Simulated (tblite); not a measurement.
## C₄H₈AlNO: geometry relaxation (part 1 of 3)

System: C₄H₈AlNO.
Method: GFN2-xTB geometry optimisation, gas phase (tblite 0.8.0).

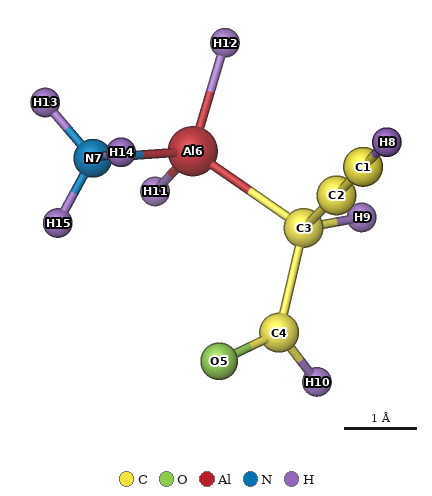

Fig. 1: The input geometry (ball-and-stick view, seen at a tilt; atoms are numbered from 1 in the order of the input). Sticks mark near contacts. Bond lengths as drawn: Al–C 1.99 Å, Al–H 1.60 Å, Al–N 1.92 Å, C–C 1.20 to 1.51 Å, C–H 1.07 to 1.11 Å, C–O 1.20 Å and H–N 1.04 Å.

Input file
```
{"job": {"kind": "relax", "xc": "GFN2-xTB", "basis": "xTB"}, "charge": 0, "multiplicity": 1}
C     -1.919800     1.470400     1.278300
C     -1.461100     0.475100     0.794000
C     -0.873200    -0.753300     0.229000
C     -1.289100    -0.883000    -1.220300
O     -1.011800    -0.029600    -2.023900
Al     1.105300    -0.724600     0.416100
N      1.820300     0.840000    -0.429100
H     -2.336100     2.358000     1.700500
H     -1.254600    -1.626600     0.798300
H     -1.845500    -1.769600    -1.525300
H      1.722300    -2.027700    -0.272200
H      1.486900    -0.711000     1.970800
H      2.786500     1.013600    -0.076300
H      1.229800     1.665200    -0.203000
H      1.835700     0.711100    -1.458800
```

The first line tells a small driver script what to run in tblite; the rest is the geometry in Å.

Launched with:
```bash
OMP_NUM_THREADS=1 python <driver script> task.json out
```

Output
```
step      E/eV     max force
  0    -560.53918    2.231
  1    -560.67294    2.677
  2    -560.71984    2.942
  3    -560.79345    0.918
  4    -560.81583    0.603
  5    -560.83631    0.419
  6    -560.86040    0.334
  7    -560.86877    0.330
  8    -560.87982    0.317
  9    -560.89099    0.361
 10    -560.90694    0.313
 11    -560.92013    0.287
 12    -560.93053    0.254
 13    -560.93859    0.272
 14    -560.94596    0.364
 15    -560.95478    0.376
 16    -560.96485    0.313
 17    -560.97472    0.345
 18    -560.98430    0.255
 19    -560.99416    0.338
 20    -561.00452    0.364
 21    -561.01767    0.314
 22    -561.03543    0.414
 23    -561.05392    0.434
 24    -561.06983    0.332
 25    -561.08225    0.278
 26    -561.08916    0.255
 27    -561.09586    0.275
 28    -561.10404    0.204
 29    -561.11176    0.203
 30    -561.11696    0.148
 31    -561.11999    0.133
 32    -561.12329    0.162
 33    -561.12714    0.196
 34    -561.13137    0.177
 35    -561.13530    0.188
 36    -561.13962    0.229
 37    -561.14460    0.218
 38    -561.14910    0.202
 39    -561.15272    0.226
 40    -561.15608    0.224
 41    -561.16014    0.206
 42    -561.16467    0.201
 43    -561.16853    0.156
 44    -561.17088    0.121
 45    -561.17290    0.118
 46    -561.17495    0.147
 47    -561.17785    0.156
 48    -561.18035    0.158
 49    -561.18332    0.155
 50    -561.18692    0.164
 51    -561.19087    0.164
 52    -561.19398    0.183
 53    -561.19610    0.140
 54    -561.19808    0.117
 55    -561.20039    0.122
 56    -561.20290    0.142
 57    -561.20536    0.137
 58    -561.20783    0.150
 59    -561.21063    0.153
 60    -561.21373    0.189
 61    -561.21682    0.192
 62    -561.21926    0.121
 63    -561.22093    0.117
 64    -561.22235    0.112
 65    -561.22396    0.135
 66    -561.22573    0.141
 67    -561.22720    0.129
 68    -561.22929    0.194
 69    -561.23164    0.200
 70    -561.23478    0.157
 71    -561.23810    0.141
 72    -561.24097    0.124
 73    -561.24298    0.141
 74    -561.24473    0.149
 75    -561.24657    0.134
 76    -561.24890    0.130
 77    -561.25122    0.162
 78    -561.25203    0.116
 79    -561.25306    0.088
 80    -561.25398    0.059
 81    -561.25482    0.057
 82    -561.25542    0.062
 83    -561.25614    0.066
 84    -561.25701    0.095
 85    -561.25800    0.085
 86    -561.25917    0.095
 87    -561.26038    0.082
 88    -561.26166    0.092
 89    -561.26326    0.127
 90    -561.26497    0.105
 91    -561.26619    0.081
 92    -561.26697    0.076
 93    -561.26754    0.070
 94    -561.26821    0.060
 95    -561.26922    0.097
 96    -561.27068    0.137
 97    -561.27229    0.131
 98    -561.27343    0.083
 99    -561.27388    0.047
100    -561.27408    0.042
101    -561.27427    0.045
102    -561.27459    0.047
103    -561.27499    0.052
104    -561.27542    0.048
105    -561.27584    0.060
106    -561.27632    0.061
107    -561.27699    0.076
108    -561.27786    0.128
109    -561.27870    0.072
110    -561.27917    0.036
111    -561.27933    0.033
112    -561.27952    0.044
113    -561.27978    0.055
114    -561.28013    0.061
115    -561.28050    0.058
116    -561.28089    0.045
117    -561.28122    0.042
118    -561.28145    0.044
119    -561.28167    0.038
120    -561.28196    0.047
121    -561.28240    0.066
122    -561.28299    0.069
123    -561.28360    0.061
124    -561.28404    0.059
125    -561.28436    0.052
126    -561.28462    0.043
127    -561.28484    0.038
128    -561.28496    0.019
129    -561.28501    0.016
130    -561.28505    0.017
131    -561.28509    0.018
132    -561.28516    0.019
133    -561.28526    0.028
134    -561.28537    0.029
135    -561.28549    0.027
136    -561.28556    0.021
137    -561.28561    0.019
138    -561.28566    0.024
139    -561.28574    0.030
140    -561.28586    0.047
141    -561.28602    0.054
142    -561.28618    0.043
143    -561.28630    0.024
144    -561.28637    0.020
145    -561.28642    0.016
146    -561.28645    0.009
```

Trajectory as extended XYZ (Å, eV, eV/Å), 32 of the 147 frames kept, from step=0 to step=146
```
15
Properties=species:S:1:pos:R:3:forces:R:3 step=0 energy=-560.53918
C    -1.9198    1.4704    1.2783   -0.2440   0.6940   0.2780
C    -1.4611    0.4751    0.7940    0.6210  -0.9130  -0.3390
C    -0.8732   -0.7533    0.2290   -1.8480   0.1350  -0.5820
C    -1.2891   -0.8830   -1.2203    0.4730   0.4620   1.4970
O    -1.0118   -0.0296   -2.0239    0.2100   0.4710  -0.6750
Al    1.1053   -0.7246    0.4161    0.4570  -1.8400   1.1760
N     1.8203    0.8400   -0.4291    0.5510   0.8760  -0.2600
H    -2.3361    2.3580    1.7005    0.2220  -0.5690  -0.2690
H    -1.2546   -1.6266    0.7983    0.0940   0.3450  -0.0810
H    -1.8455   -1.7696   -1.5253   -0.1020  -0.4270   0.0290
H     1.7223   -2.0277   -0.2722   -0.0060   0.5100  -0.1780
H     1.4869   -0.7110    1.9708   -0.0450   0.4290  -0.4370
H     2.7865    1.0136   -0.0763   -0.7250  -0.0120  -0.4200
H     1.2298    1.6652   -0.2030    0.3430  -0.3690  -0.2300
H     1.8357    0.7111   -1.4588   -0.0010   0.2070   0.4920
15
Properties=species:S:1:pos:R:3:forces:R:3 step=5 energy=-560.83631
C    -1.9110    1.4689    1.2733    0.1690  -0.2090  -0.1170
C    -1.4398    0.4690    0.8008    0.0420   0.1630   0.1480
C    -0.9429   -0.7469    0.2163    0.0340  -0.1800  -0.0790
C    -1.2873   -0.8599   -1.2052    0.1760   0.3780  -0.0430
O    -0.9992   -0.0179   -2.0379   -0.0380  -0.1370   0.1070
Al    1.1055   -0.8292    0.4773   -0.2180  -0.1310   0.0230
N     1.8230    0.8466   -0.4285   -0.0320  -0.0570   0.0490
H    -2.3267    2.3335    1.6890   -0.0380   0.1090   0.0490
H    -1.2699   -1.6172    0.7999   -0.3030   0.0180   0.0000
H    -1.8267   -1.7754   -1.5094    0.0940  -0.1150  -0.0200
H     1.7326   -2.0029   -0.2937    0.1700  -0.0360  -0.1970
H     1.4889   -0.6761    1.9564    0.0670   0.2010   0.1350
H     2.7745    1.0263   -0.0974   -0.1510   0.0620  -0.1470
H     1.2394    1.6627   -0.2156    0.0730  -0.1200  -0.0620
H     1.8354    0.7265   -1.4471   -0.0450   0.0540   0.1550
15
Properties=species:S:1:pos:R:3:forces:R:3 step=9 energy=-560.89099
C    -1.8906    1.4704    1.2695    0.0570  -0.0070   0.0220
C    -1.4022    0.4681    0.8210    0.0170   0.0780   0.0300
C    -0.9544   -0.7666    0.2218   -0.1400   0.0510   0.0510
C    -1.2740   -0.8417   -1.2072    0.0350  -0.1630   0.0180
O    -0.9920   -0.0057   -2.0418    0.0170   0.0360   0.1290
Al    1.0745   -0.8825    0.4994    0.3480   0.0960   0.0020
N     1.8068    0.8228   -0.4145   -0.0560  -0.0280  -0.0160
H    -2.3214    2.3340    1.6880    0.1000  -0.0680  -0.0450
H    -1.3605   -1.6131    0.7937   -0.2110   0.0210  -0.0950
H    -1.7840   -1.7831   -1.5077    0.1010   0.0330  -0.0880
H     1.7748   -1.9990   -0.3438   -0.0200   0.1140   0.0610
H     1.5023   -0.6178    1.9775   -0.0490   0.0200  -0.1350
H     2.7564    1.0436   -0.1264    0.1200  -0.0510   0.1000
H     1.2404    1.6470   -0.2227   -0.2080   0.0410   0.1340
H     1.8195    0.7317   -1.4288   -0.1110  -0.1720  -0.1660
15
Properties=species:S:1:pos:R:3:forces:R:3 step=14 energy=-560.94596
C    -1.8470    1.4731    1.2764    0.0380   0.0400   0.0380
C    -1.3546    0.4702    0.8369   -0.0200  -0.1200  -0.0920
C    -0.9833   -0.7935    0.2437    0.0610  -0.0840   0.0090
C    -1.2425   -0.8498   -1.1939    0.0570   0.0600   0.0060
O    -0.9693    0.0191   -1.9994    0.1440   0.0800   0.0100
Al    1.1080   -0.8853    0.5034   -0.3460   0.0740  -0.0840
N     1.7827    0.8106   -0.4156   -0.0470  -0.0070  -0.0170
H    -2.2840    2.3352    1.6826    0.0990   0.0710   0.0240
H    -1.5247   -1.5960    0.7577    0.0760  -0.0210   0.0800
H    -1.7032   -1.7967   -1.5416    0.0740  -0.0340  -0.0270
H     1.8201   -1.9614   -0.3726    0.0200   0.0460   0.0880
H     1.5074   -0.5522    1.9632    0.0340  -0.0270  -0.0150
H     2.7403    1.0385   -0.1383   -0.1540  -0.0080  -0.0900
H     1.1870    1.6133   -0.1923    0.0300  -0.1130  -0.0480
H     1.7587    0.6829   -1.4321   -0.0660   0.0440   0.1180
15
Properties=species:S:1:pos:R:3:forces:R:3 step=19 energy=-560.99416
C    -1.7730    1.4713    1.2911    0.0470  -0.0170  -0.0350
C    -1.3387    0.4506    0.8286   -0.0950   0.0960   0.1590
C    -1.0277   -0.8373    0.2591   -0.1170   0.0830  -0.0540
C    -1.1853   -0.8478   -1.1885    0.0510  -0.0520  -0.0050
O    -0.8721    0.0660   -1.9328    0.1160  -0.1140   0.0070
Al    1.0361   -0.8698    0.4950    0.2850  -0.1060   0.1470
N     1.7236    0.7803   -0.4175   -0.0890   0.0020  -0.0100
H    -2.1828    2.3547    1.6809    0.1110   0.0580   0.0260
H    -1.6324   -1.5960    0.7578    0.0490  -0.1680   0.0090
H    -1.5801   -1.8039   -1.5923    0.0450   0.0970  -0.1220
H     1.8537   -1.8897   -0.3466   -0.1170  -0.0900  -0.0320
H     1.5128   -0.5072    1.9199   -0.1200   0.0070   0.0960
H     2.6811    1.0283   -0.1782    0.0040  -0.0010  -0.0160
H     1.1189    1.5612   -0.1735   -0.1000   0.1630  -0.0110
H     1.6617    0.6474   -1.4251   -0.0690   0.0430  -0.1600
15
Properties=species:S:1:pos:R:3:forces:R:3 step=24 energy=-561.06983
C    -1.6846    1.4953    1.3085    0.0250   0.0010   0.0010
C    -1.3782    0.4206    0.8636    0.0110  -0.1540  -0.0750
C    -1.1053   -0.8646    0.2673    0.2790  -0.0820   0.1360
C    -1.0913   -0.8607   -1.1814   -0.0840   0.1260  -0.0220
O    -0.6796    0.0702   -1.8662    0.1110   0.0020   0.0690
Al    1.0157   -0.8686    0.5255   -0.2010   0.0910  -0.1070
N     1.6138    0.7757   -0.4462    0.0260   0.1350  -0.0600
H    -1.9997    2.4189    1.6996    0.0800  -0.0650  -0.0030
H    -1.6578   -1.6740    0.7630   -0.0230   0.1780  -0.2790
H    -1.4370   -1.7719   -1.7048   -0.0130  -0.1290   0.2110
H     1.8223   -1.8814   -0.3132   -0.0240  -0.1940  -0.0370
H     1.4591   -0.4801    1.9434   -0.0690   0.0120   0.1520
H     2.5831    1.0128   -0.2419   -0.0310   0.0600  -0.0180
H     1.0190    1.5640   -0.1798    0.0300  -0.0190  -0.0700
H     1.5160    0.6517   -1.4592   -0.1170   0.0380   0.1020
15
Properties=species:S:1:pos:R:3:forces:R:3 step=28 energy=-561.10404
C    -1.6580    1.4892    1.3065    0.0580  -0.0860  -0.0130
C    -1.3792    0.4024    0.8718    0.1030   0.0990   0.0220
C    -1.0772   -0.8743    0.2769   -0.1460   0.0350  -0.1380
C    -1.0744   -0.8535   -1.1737    0.1470  -0.1230   0.0470
O    -0.6273    0.0662   -1.8467   -0.0040   0.0270  -0.1140
Al    1.0079   -0.8592    0.5232    0.1740  -0.0600   0.0750
N     1.5954    0.7934   -0.4552   -0.0180  -0.0610   0.1040
H    -1.9497    2.4175    1.7027    0.0280  -0.0530  -0.0040
H    -1.6834   -1.6669    0.7089   -0.0680  -0.0960   0.0230
H    -1.4141   -1.7797   -1.6844   -0.0300   0.0820   0.1210
H     1.8029   -1.9202   -0.3181   -0.1440   0.0650   0.1110
H     1.4258   -0.4695    1.9760   -0.1000  -0.0410  -0.1500
H     2.5645    1.0270   -0.2592    0.0520   0.1070  -0.0600
H     0.9986    1.5760   -0.1911   -0.0290   0.1070   0.0360
H     1.4639    0.6595   -1.4594   -0.0230   0.0000  -0.0580
15
Properties=species:S:1:pos:R:3:forces:R:3 step=33 energy=-561.12714
C    -1.6099    1.4794    1.3123    0.0340   0.0640   0.0460
C    -1.3521    0.3900    0.8742    0.0590  -0.0510  -0.0070
C    -1.0932   -0.8862    0.2680   -0.0110   0.0140   0.0530
C    -1.0271   -0.8573   -1.1696   -0.0740  -0.0630   0.0030
O    -0.5653    0.0558   -1.8466    0.0000  -0.0250  -0.0590
Al    1.0063   -0.8582    0.5314   -0.1580   0.1040  -0.0520
N     1.5693    0.8084   -0.4510    0.0280   0.0520   0.0000
H    -1.8780    2.4139    1.7090    0.0210  -0.0280   0.0130
H    -1.7181   -1.6841    0.6733    0.0290   0.0810  -0.0100
H    -1.3786   -1.7771   -1.6639   -0.0160  -0.1180  -0.1390
H     1.7548   -1.9325   -0.2855    0.0400  -0.0890  -0.0300
H     1.3739   -0.4684    1.9697    0.0070   0.0110   0.0970
H     2.5419    1.0657   -0.3012    0.0210   0.0820  -0.0410
H     0.9717    1.5956   -0.1887    0.0300  -0.0160   0.0520
H     1.3999    0.6632   -1.4534   -0.0110  -0.0190   0.0740
15
Properties=species:S:1:pos:R:3:forces:R:3 step=38 energy=-561.14910
C    -1.5366    1.4733    1.3309    0.0520  -0.1120  -0.0480
C    -1.2984    0.3834    0.8756   -0.1600   0.0680  -0.1020
C    -1.1126   -0.8933    0.2467    0.0130  -0.0140  -0.1280
C    -1.0166   -0.8906   -1.1866   -0.0090   0.0040  -0.1040
O    -0.5205    0.0046   -1.8735   -0.0200  -0.0810   0.0900
Al    0.9761   -0.8270    0.5262    0.1600  -0.0740   0.0530
N     1.5698    0.8524   -0.4356    0.0420  -0.0250   0.0300
H    -1.8049    2.4053    1.7312    0.0610   0.0070   0.0510
H    -1.7456   -1.6791    0.6493   -0.0380   0.0380   0.0860
H    -1.3580   -1.8159   -1.6895   -0.0240   0.0160   0.0540
H     1.6978   -1.9705   -0.2479   -0.0190   0.1040  -0.0030
H     1.3106   -0.4726    1.9886   -0.0240   0.0190  -0.0060
H     2.5392    1.1565   -0.3668   -0.0250   0.0110  -0.0180
H     0.9606    1.6241   -0.1529    0.0280  -0.0060   0.0070
H     1.3349    0.6573   -1.4179   -0.0390   0.0450   0.0370
15
Properties=species:S:1:pos:R:3:forces:R:3 step=42 energy=-561.16467
C    -1.4610    1.4582    1.3425   -0.0030   0.0050  -0.0400
C    -1.2963    0.3770    0.8363   -0.0550   0.0610  -0.0960
C    -1.1403   -0.9037    0.2124    0.0210  -0.0280   0.1780
C    -1.0042   -0.9258   -1.2092    0.0090  -0.0300   0.1410
O    -0.4656   -0.0364   -1.8716    0.0270   0.0080  -0.1990
Al    0.9741   -0.8160    0.5381   -0.1000   0.1080  -0.0120
N     1.5664    0.8757   -0.4183    0.0200   0.0280  -0.0140
H    -1.7055    2.3919    1.7582    0.0640  -0.0480   0.0220
H    -1.7896   -1.6583    0.6493    0.0010  -0.0330  -0.0560
H    -1.3317   -1.8509   -1.7132   -0.0660  -0.0140  -0.0190
H     1.6635   -1.9649   -0.2242    0.0900  -0.0100  -0.0660
H     1.2581   -0.4598    2.0034    0.0030   0.0000   0.0510
H     2.5236    1.2263   -0.4279   -0.0600  -0.0630  -0.0170
H     0.9485    1.6342   -0.1184    0.0260   0.0020   0.0790
H     1.2556    0.6604   -1.3792    0.0230   0.0150   0.0480
15
Properties=species:S:1:pos:R:3:forces:R:3 step=47 energy=-561.17785
C    -1.4153    1.4522    1.3389    0.0020   0.0010  -0.0250
C    -1.3067    0.3861    0.7887    0.0260  -0.0070   0.0840
C    -1.1505   -0.9086    0.2049    0.0040  -0.0330  -0.0970
C    -0.9929   -0.9573   -1.2145   -0.0330   0.0460  -0.1450
O    -0.4389   -0.0885   -1.8982    0.0160  -0.0760   0.0740
Al    0.9602   -0.7936    0.5458    0.0790  -0.0430  -0.0240
N     1.5640    0.8980   -0.4034   -0.0230  -0.0130   0.0080
H    -1.6290    2.3757    1.7854    0.0020   0.0870   0.0150
H    -1.8136   -1.6527    0.6386    0.0110  -0.0060  -0.0350
H    -1.3424   -1.8730   -1.7221   -0.0390  -0.0590   0.0740
H     1.6617   -1.9505   -0.2237    0.0060   0.1150   0.0210
H     1.2224   -0.4533    2.0237   -0.0190  -0.0070  -0.0190
H     2.5140    1.2591   -0.4722   -0.0360  -0.0630   0.0190
H     0.9535    1.6474   -0.0671    0.0430   0.0190   0.0240
H     1.2091    0.6669   -1.3464   -0.0380   0.0410   0.0240
15
Properties=species:S:1:pos:R:3:forces:R:3 step=52 energy=-561.19398
C    -1.3594    1.4574    1.3213   -0.0150   0.0780   0.0870
C    -1.3002    0.3874    0.7698    0.0550  -0.1620  -0.0660
C    -1.1691   -0.9088    0.1724   -0.0130   0.0300   0.0550
C    -0.9922   -0.9962   -1.2407   -0.0280  -0.0560   0.1330
O    -0.3822   -0.1748   -1.9301    0.0170   0.0020  -0.1480
Al    0.9507   -0.7791    0.5546   -0.0270   0.0650   0.0110
N     1.5376    0.9184   -0.3788   -0.0290  -0.0220   0.0730
H    -1.5192    2.3742    1.8117   -0.0110  -0.0370  -0.0960
H    -1.8444   -1.6505    0.5913   -0.0110   0.0610   0.0670
H    -1.3739   -1.9253   -1.7043    0.0360   0.0740  -0.0630
H     1.6905   -1.8769   -0.2310    0.0610  -0.0520  -0.0280
H     1.1720   -0.4433    2.0399   -0.0060  -0.0430  -0.0120
H     2.4858    1.2541   -0.5169    0.0930  -0.0230   0.0310
H     0.9774    1.6757    0.0183    0.0150   0.0400  -0.0400
H     1.1222    0.6956   -1.2995   -0.1340   0.0460  -0.0040
15
Properties=species:S:1:pos:R:3:forces:R:3 step=57 energy=-561.20536
C    -1.3418    1.4509    1.3197    0.0140   0.0120   0.0100
C    -1.2855    0.3789    0.7705    0.0290   0.0810  -0.0480
C    -1.1759   -0.9101    0.1674    0.0690  -0.0440   0.0070
C    -0.9885   -1.0095   -1.2413    0.0510   0.0190  -0.0990
O    -0.3607   -0.2169   -1.9541    0.0040   0.0790   0.1120
Al    0.9526   -0.7712    0.5547   -0.0120  -0.0700  -0.0370
N     1.5154    0.9243   -0.3656   -0.0700   0.0600   0.0070
H    -1.4847    2.3783    1.7903   -0.0380   0.0160  -0.0220
H    -1.8631   -1.6353    0.5918   -0.0120  -0.0220   0.0310
H    -1.3787   -1.9272   -1.7083   -0.0570  -0.0980  -0.0070
H     1.7283   -1.8442   -0.2426   -0.0040  -0.0160   0.0170
H     1.1550   -0.4527    2.0424    0.0070  -0.0450   0.0350
H     2.4787    1.2151   -0.5173   -0.0400  -0.0410  -0.0530
H     0.9964    1.7028    0.0432    0.0470   0.0790   0.0300
H     1.0479    0.7249   -1.2728    0.0120  -0.0110   0.0180
15
Properties=species:S:1:pos:R:3:forces:R:3 step=61 energy=-561.21682
C    -1.3388    1.4479    1.3170    0.0150   0.0520  -0.0530
C    -1.2713    0.3876    0.7476    0.0530  -0.0580  -0.0540
C    -1.1548   -0.9148    0.1619   -0.0690   0.0280   0.0080
C    -0.9907   -1.0226   -1.2548   -0.0660  -0.0790   0.1620
O    -0.3535   -0.2400   -1.9653   -0.0120   0.0440  -0.0120
Al    0.9515   -0.7841    0.5510    0.0460   0.0690   0.0800
N     1.4857    0.9478   -0.3489    0.0130  -0.0500   0.0620
H    -1.4850    2.3889    1.7589   -0.0460  -0.0050   0.0090
H    -1.8442   -1.6271    0.6119    0.0260   0.0070  -0.0660
H    -1.4164   -1.9383   -1.7066    0.0570   0.0460  -0.0350
H     1.7634   -1.8231   -0.2492    0.0060  -0.0310  -0.0290
H     1.1448   -0.4954    2.0513    0.0100  -0.0510  -0.0220
H     2.4686    1.1527   -0.5206   -0.0880  -0.0040  -0.0680
H     1.0428    1.7663    0.0699    0.0500   0.0200  -0.0150
H     0.9938    0.7623   -1.2461    0.0070   0.0110   0.0310
15
Properties=species:S:1:pos:R:3:forces:R:3 step=66 energy=-561.22573
C    -1.3099    1.4506    1.2965   -0.0220  -0.0170  -0.0560
C    -1.2402    0.3873    0.7301   -0.0800   0.0580   0.1010
C    -1.1600   -0.9215    0.1610    0.0520   0.0040   0.0080
C    -0.9826   -1.0365   -1.2452    0.0540   0.0590  -0.0680
O    -0.3392   -0.2494   -1.9506    0.0180   0.0590  -0.0330
Al    0.9629   -0.7795    0.5605   -0.0700  -0.0070  -0.0370
N     1.4595    0.9606   -0.3264    0.0500   0.0100  -0.0230
H    -1.4741    2.3892    1.7392    0.0020  -0.0190  -0.0230
H    -1.8626   -1.6198    0.6027   -0.0200  -0.0320   0.0440
H    -1.3993   -1.9412   -1.7168   -0.0110  -0.0670   0.0130
H     1.7733   -1.8177   -0.2525   -0.0160   0.0300   0.0020
H     1.1311   -0.5316    2.0623    0.0350  -0.0370   0.0620
H     2.4336    1.1267   -0.5640    0.0630   0.0010  -0.0520
H     1.0769    1.8110    0.0854    0.0080   0.0160   0.0330
H     0.9262    0.7799   -1.2043   -0.0630  -0.0560   0.0300
```

The GFN2-xTB geometry optimisation behind this (15 atoms in its input) took 2.2 s (wall time) on one thread of Intel Xeon at 2.7 GHz, with a peak memory of 0.18 GiB. The host was shared with other jobs, which can slow a run.
